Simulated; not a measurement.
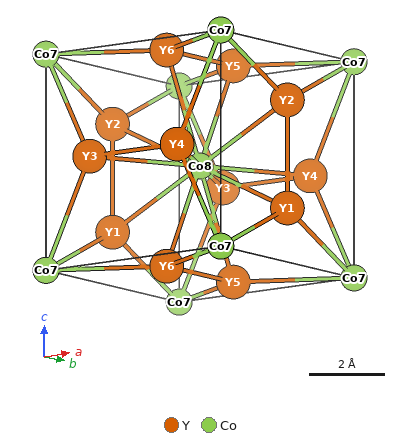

**Figure 1.** The input geometry (ball-and-stick view of the cell of the calculation, seen at an oblique angle; atoms are numbered from 1 in the order of the input). Near neighbours in the crystal (not all of them lie inside the picture): Y has 4 Co at 3.29 Å and 2 Y at 2.94 Å; Co has 12 Y at 3.29 Å.

**Run report: Y3Co, single-point calculation**

The run: single-point calculation of Y3Co (Pm-3n, 8 atoms in the cell). Method and program: DFT, PBE, plane waves, PAW, Ueff = 6 eV on Y d, spin-polarised.

The structure was made by swapping elements on the sites of another compound; it need not be a known phase. Figures and captions count atoms from 1; the log counts them from 0 in places.

**The program's output**
```
Y: projections on atomic orbitals take those of the free atom [Ar 3d10] 4s2 4p6 4d1 5s2, of charge +0.00 (hamiltonian.pseudopotentials.projection_atoms); the dataset's partial waves leave at most 3.7e-6 of an orbital's norm unspanned inside its sphere
Co: projections on atomic orbitals take those of the free atom [Ne] 3s2 3p6 3d7 4s2, of charge +0.00 (hamiltonian.pseudopotentials.projection_atoms); the dataset's partial waves leave at most 1.4e-6 of an orbital's norm unspanned inside its sphere
Engine: dft, aarch64-unknown-linux-gnu
Pseudopotentials: kind: paw
Pseudopotential: Y, paw, valence charge 11, recommended cutoff 420 eV (normal), Y.paw
Pseudopotential: Co, paw, valence charge 17, recommended cutoff 420 eV (normal), Co.paw
Functional definition: PBE
  parameter kappa = 0.804
  parameter beta = 0.06672455060314922
  exchange = pbe_x(kappa = kappa, mu = beta*pi^2/3)
  correlation = pbe_c(beta = beta)
Crystal: 8 atoms, lattice volume = 202.936 Å³
Basis set: ecut = 450.3484423711014 eV, 4385 PW (Γ), exchange–correlation on 90×90×90 points (8 copies of the dense FFT grid, shifted against one another)
Bands: 62, of which v1, the nominal top of the filled ones, is band 50 counted from 1 (49 counted from 0)
Symmetry: 48 space group operations
Space group: Pm-3n (ITA 223), of the structure as read, at distance tolerance 5.9e-5 Å
Magnetic group: BNS 223.104 (UNI 1606), of the structure as read, at distance tolerance 5.9e-5 Å
k-points: 20 of 216
Non-local potential: Y, projectors of the file, l = 0: 3, l = 1: 2, l = 2: 2, l = 3: 1
Non-local potential: Co, projectors of the file, l = 0: 3, l = 1: 2, l = 2: 3, l = 3: 1
PAW form: soft (Blöchl's): semilocal exchange-correlation on the pseudo side does not see the compensation charge
PAW one-centre angular grid: Y, 590 points (default); XC on 64 Gauss nodes
PAW one-centre angular grid: Co, 590 points (default); XC on 64 Gauss nodes
Initial density: superposition of atomic densities (chi_scale 0.1, normalization cell, long waves kept (reshape's long-wave potential 0.00 eV rms))
Starting moments: Σ|m| = 2.98 μB on 2 of 8 sites
Initial wavefunctions: pseudopotential atomic-orbital guess
Functional: x = pbe(κ = 0.804, μ = 0.2195149727645171), c = pbe(β = 0.06672455060314922)
SCF iter   1: F=—  HF=-33342.862434 eV  |F-HF|=—  |Δ(HF+E_count)|=         —  Δρ=1.31e-1 (↑4.43e-2 ↓1.31e-1)  dr2=6.29e1  dr2_m=3.67e0  M=4.637 μB ∫|m|=5.363 μB  β_m=1.00  ethr=3.10e-3  ⟨swp⟩=6.1  Hψ=8805  notcnv=0
preconditioner: auto → Kerker (q_TF=auto, 2.425 Å⁻¹)  [metal: Δε(μ)=0.016 eV  Ē_g=2.270 eV  σ=0.100 eV  W_gap=0.09  n_scr=56 (ndim 8)  ℏωp=15.6 eV  f_vac=0.000  D(μ)=21.43/eV (n_scr^D=256)]
spin=Collinear: Kerker preconditioning applied to the charge; magnetization (m = ρ↑ − ρ↓) channel mixes plain (no charge-response kernel on spin).
SCF iter   2: F=—  HF=-33352.463421 eV  |F-HF|=—  |Δ(HF+E_count)|=    9.60e0  Δρ=2.42e-1 (↑5.06e-2 ↓2.42e-1)  dr2=1.33e2  dr2_m=1.79e1  M=0.348 μB ∫|m|=0.628 μB  β_m=0.30  ethr=3.10e-3  ⟨swp⟩=3.1  Hψ=6312  notcnv=0  defer=108
SCF iter   3: F=—  HF=-33342.573042 eV  |F-HF|=—  |Δ(HF+E_count)|=    9.89e0  Δρ=8.61e-2 (↑1.21e-2 ↓8.61e-2)  dr2=1.71e1  dr2_m=2.86e0  M=1.410 μB ∫|m|=2.102 μB  β_m=0.30  ethr=3.10e-3  ⟨swp⟩=3.0  Hψ=5605  notcnv=0  defer=160
SCF iter   4: F=—  HF=-33342.511228 eV  |F-HF|=—  |Δ(HF+E_count)|=   6.18e-2  Δρ=2.17e-2 (↑1.75e-2 ↓2.17e-2)  dr2=2.71e0  dr2_m=1.41e-2  M=2.650 μB ∫|m|=3.486 μB  β_m=1.00  ethr=3.10e-3  ⟨swp⟩=2.2  Hψ=3684  notcnv=0  defer=161
SCF iter   5: F=—  HF=-33343.721851 eV  |F-HF|=—  |Δ(HF+E_count)|=    1.21e0  Δρ=9.19e-2 (↑2.36e-2 ↓9.19e-2)  dr2=2.42e1  dr2_m=2.25e0  M=1.251 μB ∫|m|=2.062 μB  β_m=0.30  ethr=2.71e-3  ⟨swp⟩=2.9  Hψ=3715  notcnv=0  defer=158
SCF iter   6: F=—  HF=-33342.980313 eV  |F-HF|=—  |Δ(HF+E_count)|=   7.42e-1  Δρ=4.82e-3 (↑2.37e-3 ↓4.82e-3)  dr2=1.05e-1  dr2_m=4.94e-3  M=2.150 μB ∫|m|=3.022 μB  β_m=1.00  ethr=2.71e-3  ⟨swp⟩=2.2  Hψ=3776  notcnv=0  defer=176
SCF iter   7: F=—  HF=-33343.153294 eV  |F-HF|=—  |Δ(HF+E_count)|=   1.73e-1  Δρ=5.72e-3 (↑2.74e-3 ↓5.72e-3)  dr2=2.69e-2  dr2_m=3.07e-2  M=2.334 μB ∫|m|=3.241 μB  β_m=1.00  ethr=1.05e-4  ⟨swp⟩=2.0  Hψ=3049  notcnv=0  defer=182
SCF iter   8: F=—  HF=-33343.357149 eV  |F-HF|=—  |Δ(HF+E_count)|=   2.04e-1  Δρ=3.14e-2 (↑7.11e-3 ↓3.14e-2)  dr2=2.97e0  dr2_m=2.81e-1  M=2.916 μB ∫|m|=3.786 μB  β_m=1.00  ethr=2.69e-5  ⟨swp⟩=2.2  Hψ=4598  notcnv=0  defer=182
SCF iter   9: F=—  HF=-33343.337072 eV  |F-HF|=—  |Δ(HF+E_count)|=   2.01e-2  Δρ=8.02e-3 (↑8.02e-3 ↓5.27e-3)  dr2=3.93e-1  dr2_m=4.07e-3  M=2.889 μB ∫|m|=3.734 μB  β_m=0.30  ethr=2.69e-5  ⟨swp⟩=2.2  Hψ=4821  notcnv=0  defer=178
SCF iter  10: F=—  HF=-33343.437065 eV  |F-HF|=—  |Δ(HF+E_count)|=   1.00e-1  Δρ=5.57e-3 (↑5.26e-3 ↓5.57e-3)  dr2=2.67e-1  dr2_m=7.18e-4  M=2.980 μB ∫|m|=3.788 μB  β_m=0.30  ethr=2.69e-5  ⟨swp⟩=2.1  Hψ=3842  notcnv=0  defer=166
Mixer restart at iter 10: flushing history
spin-set hold released at iteration 10 (site moments contracting): the magnetisation degrees of freedom join the quasi-Newton model from the next iteration; the mixer history was flushed
SCF iter  11: F=—  HF=-33343.547466 eV  |F-HF|=—  |Δ(HF+E_count)|=   1.10e-1  Δρ=2.37e-2 (↑5.51e-3 ↓2.37e-2)  dr2=1.41e0  dr2_m=1.62e-1  M=2.617 μB ∫|m|=3.398 μB  β_m=0.14  ethr=2.69e-5  ⟨swp⟩=2.2  Hψ=4588  notcnv=0  defer=166  recentre
SCF iter  12: F=—  HF=-33343.484640 eV  |F-HF|=—  |Δ(HF+E_count)|=   6.28e-2  Δρ=6.90e-3 (↑4.15e-3 ↓6.90e-3)  dr2=2.72e-1  dr2_m=4.72e-3  M=3.046 μB ∫|m|=3.826 μB  β_m=0.03  ethr=2.69e-5  ⟨swp⟩=2.1  Hψ=4888  notcnv=0  defer=173
SCF iter  13: F=—  HF=-33343.510141 eV  |F-HF|=—  |Δ(HF+E_count)|=   2.55e-2  Δρ=2.30e-3 (↑1.63e-3 ↓2.30e-3)  dr2=1.49e-2  dr2_m=3.33e-3  M=2.970 μB ∫|m|=3.722 μB  β_m=0.05  ethr=2.69e-5  ⟨swp⟩=2.0  Hψ=3065  notcnv=0  defer=173
SCF iter  14: F=—  HF=-33343.549530 eV  |F-HF|=—  |Δ(HF+E_count)|=   3.94e-2  Δρ=1.79e-3 (↑1.74e-3 ↓1.79e-3)  dr2=1.59e-2  dr2_m=1.00e-3  M=3.043 μB ∫|m|=3.759 μB  β_m=0.50  ethr=1.49e-5  ⟨swp⟩=2.0  Hψ=2967  notcnv=0  defer=173
SCF iter  15: F=—  HF=-33343.648168 eV  |F-HF|=—  |Δ(HF+E_count)|=   9.86e-2  Δρ=9.97e-3 (↑1.55e-3 ↓9.97e-3)  dr2=1.80e-1  dr2_m=5.65e-2  M=3.435 μB ∫|m|=4.071 μB  β_m=0.58  ethr=1.49e-5  ⟨swp⟩=2.7  Hψ=4864  notcnv=0  defer=170  recentre
SCF iter  16: F=—  HF=-33343.635205 eV  |F-HF|=—  |Δ(HF+E_count)|=   1.30e-2  Δρ=2.85e-3 (↑8.59e-4 ↓2.85e-3)  dr2=1.47e-2  dr2_m=4.61e-3  M=3.308 μB ∫|m|=3.965 μB  β_m=0.65  ethr=1.49e-5  ⟨swp⟩=2.0  Hψ=3267  notcnv=0  defer=163
SCF iter  17: F=—  HF=-33343.649369 eV  |F-HF|=—  |Δ(HF+E_count)|=   1.42e-2  Δρ=1.33e-3 (↑2.85e-4 ↓1.33e-3)  dr2=2.19e-3  dr2_m=8.68e-4  M=3.412 μB ∫|m|=4.033 μB  β_m=0.83  ethr=1.47e-5  ⟨swp⟩=2.1  Hψ=3097  notcnv=0  defer=161
SCF iter  18: F=—  HF=-33343.651984 eV  |F-HF|=—  |Δ(HF+E_count)|=   2.62e-3  Δρ=1.87e-3 (↑4.30e-4 ↓1.87e-3)  dr2=9.45e-3  dr2_m=1.05e-3  M=3.457 μB ∫|m|=4.059 μB  β_m=0.91  ethr=2.19e-6  ⟨swp⟩=2.1  Hψ=3115  notcnv=0  defer=152  recentre
SCF iter  19: F=—  HF=-33343.652473 eV  |F-HF|=—  |Δ(HF+E_count)|=   4.89e-4  Δρ=3.83e-4 (↑1.67e-4 ↓3.83e-4)  dr2=3.96e-4  dr2_m=3.01e-5  M=3.452 μB ∫|m|=4.032 μB  β_m=0.96  ethr=2.19e-6  ⟨swp⟩=2.0  Hψ=3017  notcnv=0  defer=152
SCF iter  20: F=—  HF=-33343.652622 eV  |F-HF|=—  |Δ(HF+E_count)|=   1.49e-4  Δρ=3.61e-4 (↑8.18e-5 ↓3.61e-4)  dr2=2.97e-4  dr2_m=4.62e-5  M=3.452 μB ∫|m|=4.023 μB  β_m=0.98  ethr=3.96e-7  ⟨swp⟩=2.0  Hψ=3073  notcnv=0  defer=151
SCF iter  21: F=—  HF=-33343.652745 eV  |F-HF|=—  |Δ(HF+E_count)|=   1.23e-4  Δρ=1.77e-4 (↑3.44e-5 ↓1.77e-4)  dr2=6.76e-5  dr2_m=1.14e-5  M=3.444 μB ∫|m|=4.005 μB  β_m=0.99  ethr=2.97e-7  ⟨swp⟩=2.0  Hψ=3080  notcnv=0  defer=151
SCF iter  22: F=—  HF=-33343.652651 eV  |F-HF|=—  |Δ(HF+E_count)|=   9.40e-5  Δρ=9.13e-5 (↑6.13e-5 ↓9.13e-5)  dr2=4.23e-5  dr2_m=8.84e-7  M=3.441 μB ∫|m|=3.995 μB  β_m=0.99  ethr=6.76e-8  ⟨swp⟩=2.5  Hψ=4514  notcnv=0  defer=148
SCF iter  23: F=—  HF=-33343.652659 eV  |F-HF|=—  |Δ(HF+E_count)|=   8.19e-6  Δρ=1.08e-4 (↑1.49e-5 ↓1.08e-4)  dr2=2.93e-5  dr2_m=4.36e-6  M=3.435 μB ∫|m|=3.985 μB  β_m=1.00  ethr=4.23e-8  ⟨swp⟩=2.0  Hψ=3091  notcnv=0  defer=148
SCF iter  24: F=—  HF=-33343.652659 eV  |F-HF|=—  |Δ(HF+E_count)|=   2.53e-7  Δρ=8.97e-5 (↑1.51e-5 ↓8.97e-5)  dr2=2.14e-5  dr2_m=2.71e-6  M=3.434 μB ∫|m|=3.984 μB  β_m=1.00  ethr=2.93e-8  ⟨swp⟩=1.0  Hψ=2321  notcnv=0  defer=148
SCF iter  25: F=—  HF=-33343.652659 eV  |F-HF|=—  |Δ(HF+E_count)|=   4.56e-7  Δρ=2.33e-5 (↑3.80e-6 ↓2.33e-5)  dr2=1.44e-6  dr2_m=1.86e-7  M=3.434 μB ∫|m|=3.984 μB  β_m=0.78  ethr=2.14e-8  ⟨swp⟩=1.2  Hψ=2351  notcnv=0  defer=148
SCF iter  26: F=—  HF=-33343.652659 eV  |F-HF|=—  |Δ(HF+E_count)|=   5.65e-8  Δρ=5.09e-6 (↑2.32e-6 ↓5.09e-6)  dr2=1.00e-7  dr2_m=3.83e-9  M=3.434 μB ∫|m|=3.983 μB  β_m=0.89  ethr=1.44e-9  ⟨swp⟩=1.2  Hψ=2350  notcnv=0  defer=148
SCF iter  27: F=-33343.652659 eV  HF=-33343.652659 eV  |F-HF|=3.21e-9  |Δ(HF+E_count)|=   3.44e-9  Δρ=8.28e-7 (↑8.28e-7 ↓6.30e-7)  dr2=3.50e-9  dr2_m=6.45e-11  M=3.434 μB ∫|m|=3.983 μB  ethr=1.00e-10  ⟨swp⟩=10.9  Hψ=7615  notcnv=0
SCF 1 converged in 27 iterations: F = -33343.652659 eV  dr2 = 3.50e-9
  greatest PAW one-centre occupation: 1.002 electrons in one spin orbital (limit 2), on the Co atom at site 7 (counted from 0), in its partial waves of l = 1
```

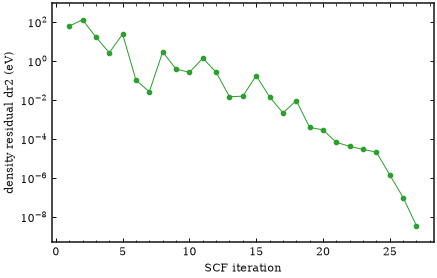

**Figure 2.** Convergence of the self-consistent field: density residual dr2 against the SCF iteration. The residual falls unevenly and jumps up by a factor of two or more 6 times on the way down.

```
SCF converged after 27 iterations
Magnetization: 3.4337 μB (51.7169 up, 48.2831 down)
Absolute magnetization: 3.9872 μB (∫|ρ↑−ρ↓|, with the PAW one-centre terms)
Spin contamination: 0.3151 ħ² per cell (⟨S²⟩ above its minimum at these occupations)
Per-site moments (μB) at R_I (Å): [(0.03791957953662103, 1.2120308671556248), (0.03791957953662085, 1.2120308671556248), (0.03791957953662048, 1.2120308671556248), (0.03791957953662005, 1.2120308671556248), (0.0379195795366202, 1.2120308671556248), (0.03791957953662023, 1.2120308671556248), (1.5389109695609562, 1.3550917048939974), (1.5389109695609562, 1.3550917048939972)]
Free energy (F): -33343.652659 eV
Harris-Foulkes:  -33343.652659 eV  (|F-HF|=3.21e-9)
Internal energy: -33343.595156 eV  (E = F + TS)
E sigma→0 (E₀):  -33343.623908 eV
Entropy (-TS):   -0.057503 eV (-7.188 meV/atom)
Fermi energy:    10.827794 eV
--- Per-component energies (eV) ---
  E_band       = -1331.309243
  E_kinetic    = 2747.824728
  E_local      = -11502.664903  (includes V_loc(G=0)·N_el)
  E_nonlocal   = 1220.835454
  E_hartree    = 4561.997444
  E_xc         = -1356.805173
  E_vxc        = -1603.063778  (∫ρ·V_xc dr)
  E_hubbard    = -4.632668  (on-site DFT+U / exact-exchange correction)
  E_vhub       = -9.265346  (the Hubbard potential's part of the band-sum identity)
  E_paw        = -19989.860477  (= ΣΔE_a)
  E_vpaw       = -1308.963587  (= ΣTr[D̂ρ^β])
  E_aug_tail   = 0.000059  (compensation charges beyond the density's cutoff)
  E_ewald      = -9020.289620
  E_smearing   = -0.057503  (= −TS)
  E_closure    = 0.000000  (closes the sum)
  Σ components = -33343.652659   (vs F -33343.652659, Δ=0.00e0)
DFT+U double counting: amf (around mean field; hamiltonian.hubbard.double_counting)
--- Forces (eV/Å), atoms counted from 1 ---
  atom   1  Y      0.00000000    -0.00000000    -0.00000000
  atom   2  Y      0.00000000    -0.00000000     0.00000000
  atom   3  Y      0.00000000    -0.00000000     0.00000000
  atom   4  Y      0.00000000     0.00000000     0.00000000
  atom   5  Y      0.00000000    -0.00000000     0.00000000
  atom   6  Y     -0.00000000     0.00000000     0.00000000
  atom   7  Co     0.00000000    -0.00000000     0.00000000
  atom   8  Co     0.00000000     0.00000000    -0.00000000
  max |Σ_I F_I| component: 7.23e-18 eV/Å
--- Stress (GPa, compression-positive) ---
        1.404815      -0.000000       0.000000
        0.000000       1.404815       0.000000
        0.000000      -0.000000       1.404815
  P = ⅓ Tr σ = 1.4048 GPa (14.048 kbar)
--- Band table (eV; the first three rows and the last of 40) ---
  k-point 0 ↑: bands = ["-84.2576", "-84.2491", "-47.5383", "-47.5383", "-47.5383", "-47.5370", "-47.5370", "-47.5370", "-31.2689", "-31.1726", "-31.1726", "-30.9975", "-30.9975", "-30.9975", "-12.1025", "-12.1025", "-11.9425", "-11.4624", "-11.4624", "-11.4624", "-11.1016", "-11.1016", "-11.1016", "-11.0945", "-11.0945", "-11.0945", "-11.0041", "-11.0041", "-11.0041", "-10.4766", "-10.4766", "-10.4766", "5.8692", "8.6408", "8.6408", "8.6408", "8.6984", "8.8471", "8.8471", "9.1555", "9.1555", "9.3731", "9.3731", "9.3731", "9.5183", "9.5183", "9.5183", "9.7219", "9.7219", "9.7219", "11.0707", "11.0707", "11.1326", "11.1326", "11.1326", "11.8599", "12.6148", "13.2971", "13.2971", "13.2971", "13.3515", "13.3515"]
  k-point 1 ↑: bands = ["-84.2582", "-84.2504", "-47.5383", "-47.5383", "-47.5378", "-47.5372", "-47.5372", "-47.5369", "-31.2622", "-31.1787", "-31.1696", "-31.0192", "-30.9973", "-30.9973", "-12.0992", "-12.0576", "-11.8999", "-11.4646", "-11.4646", "-11.4316", "-11.1401", "-11.1401", "-11.1156", "-11.0948", "-11.0522", "-11.0522", "-11.0143", "-11.0143", "-11.0104", "-10.5884", "-10.4769", "-10.4769", "6.0360", "8.1515", "8.6845", "8.7009", "8.7009", "8.8582", "9.0110", "9.1432", "9.3750", "9.3750", "9.3799", "9.4631", "9.4942", "9.4942", "9.5041", "9.5844", "9.7969", "9.7969", "10.3584", "11.0331", "11.0331", "11.3715", "11.7394", "12.0224", "12.6978", "13.1785", "13.1785", "13.2986", "13.3559", "13.3636"]
  k-point 2 ↑: bands = ["-84.2587", "-84.2537", "-47.5383", "-47.5383", "-47.5376", "-47.5376", "-47.5370", "-47.5365", "-31.2430", "-31.1950", "-31.1567", "-31.0707", "-30.9966", "-30.9966", "-12.0888", "-12.0499", "-11.6596", "-11.4699", "-11.4699", "-11.3548", "-11.1750", "-11.1629", "-11.1629", "-11.0764", "-11.0426", "-11.0426", "-11.0278", "-11.0131", "-11.0131", "-10.8870", "-10.4774", "-10.4774", "6.5117", "7.8122", "8.2830", "8.5026", "8.8300", "8.8300", "9.0323", "9.1392", "9.3282", "9.3282", "9.3998", "9.4698", "9.5120", "9.5211", "9.5211", "9.7107", "9.9454", "9.9454", "10.5807", "10.8291", "10.8291", "11.9686", "12.1092", "12.1372", "12.8074", "12.8074", "12.9072", "13.2249", "13.2670", "13.2687"]
  k-point 19 ↓: bands = ["-82.5676", "-82.5676", "-45.8704", "-45.8704", "-45.8704", "-45.8704", "-45.8704", "-45.8704", "-31.1102", "-31.1102", "-31.1102", "-31.1102", "-31.1102", "-31.1102", "-11.3983", "-11.3983", "-11.3269", "-11.3269", "-11.3269", "-11.3269", "-11.3269", "-11.3269", "-11.0761", "-11.0761", "-11.0761", "-11.0761", "-11.0761", "-11.0761", "-11.0470", "-11.0470", "-11.0470", "-11.0470", "8.0524", "8.0524", "9.2437", "9.2437", "9.2437", "9.2437", "9.2437", "9.2437", "10.2559", "10.2559", "10.2559", "10.2559", "10.9099", "10.9099", "10.9099", "10.9099", "10.9099", "10.9099", "11.6030", "11.6030", "11.6030", "11.6030", "11.6030", "11.6030", "12.9167", "12.9167", "12.9167", "12.9167", "13.8492", "13.8492"]
Occupation matrices written to [file]
```

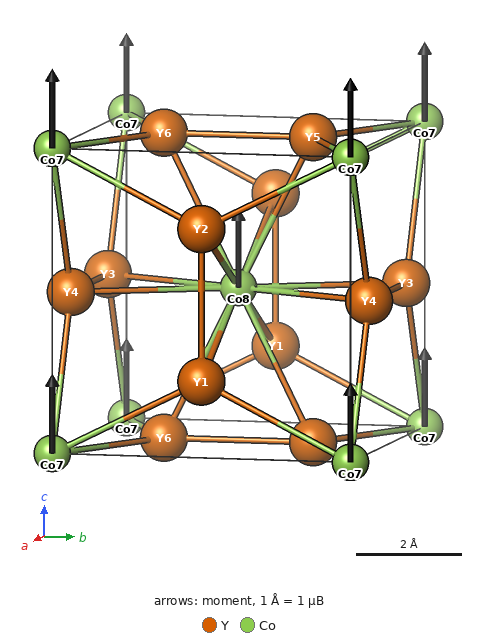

**Figure 3.** Magnetic moments of the sites as black arrows (ball-and-stick view of the cell of the calculation, seen slightly off an axis; atoms are numbered from 1 in the order of the input); small moments hardly show. The run is collinear, so the axis drawn is arbitrary. Site moments: Co7, Co8 (1.54 μB). They are counted near the atoms and needn't add up to the moment of the cell.

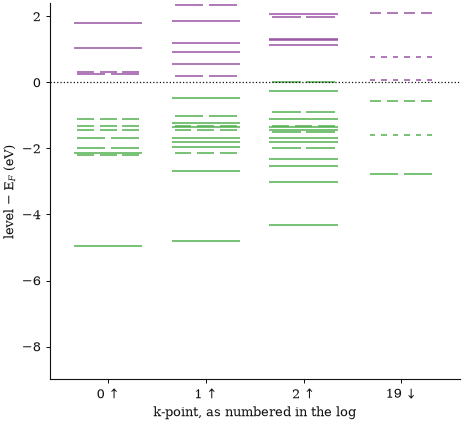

**Figure 4.** Kohn–Sham levels near the Fermi level (dotted) at the few k-points that the log prints; levels within 0.02 eV of each other stand side by side. The system is metallic on the full mesh.

This output came from the following input.

**Input file**
```yaml
crystal:
  lattice:
    - [5.8765132953, 0.0, 0.0]
    - [0.0, 5.8765132953, 0.0]
    - [0.0, 0.0, 5.8765132953]
  atoms:
    - { symbol: "Y", position: [0.0, 0.5, 0.25] }
    - { symbol: "Y", position: [0.0, 0.5, 0.75] }
    - { symbol: "Y", position: [0.25, 0.0, 0.5] }
    - { symbol: "Y", position: [0.75, 0.0, 0.5] }
    - { symbol: "Y", position: [0.5, 0.75, 0.0] }
    - { symbol: "Y", position: [0.5, 0.25, 0.0] }
    - { symbol: Co, position: [0.0, 0.0, 0.0], spin: 1.49 }
    - { symbol: Co, position: [0.5, 0.5, 0.5], spin: 1.49 }
basis:
  ecutwfc: "33.1 Ry"
kpoints:
  mp_grid: { grid: [6, 6, 6] }
hamiltonian:
  xc: pbe
  hubbard: { sites: [{ species: "Y", l: d, u_eff: 6.0 }], double_counting: amf }
scf:
  occupations: { method: gaussian, width: 0.1 }
output:
  forces: true
  eigenvalues: true
  stress: true
magnetization:
  spin_polarized: true
```

Launched with:
```bash
dft run input.yaml --threads 1 --pin off --max-ram 2560MiB --backend cpu --events-out ev --progress --plain --runs-dir out
```

**Key numbers**

```csv
quantity,value
outcome,converged
space group (tolerance 0.01 Å),Pm-3n (223)
electrons treated,100
free energy,−33343.6527 eV
Fermi energy,10.828 eV
gap on the k-point mesh,none (metallic)
net moment of the cell,3.43 μB
integrated absolute moment,3.99 μB
pressure,1.40 GPa
largest force (length of the vector),under 0.001 eV/Å
hardware,"1 thread of Arm Neoverse V2, 112 GiB of memory available, shared host"
wall time,88 s
peak memory,0.9 GiB
```

**Remarks**

Settings chosen away from the usual ones: hamiltonian.hubbard set to {"sites": [{"species": "Y", "l": "d", "u_eff": 6.0}], "double_counting": "amf"}; basis.ecutwfc set to 33.1 Ry (from 420).
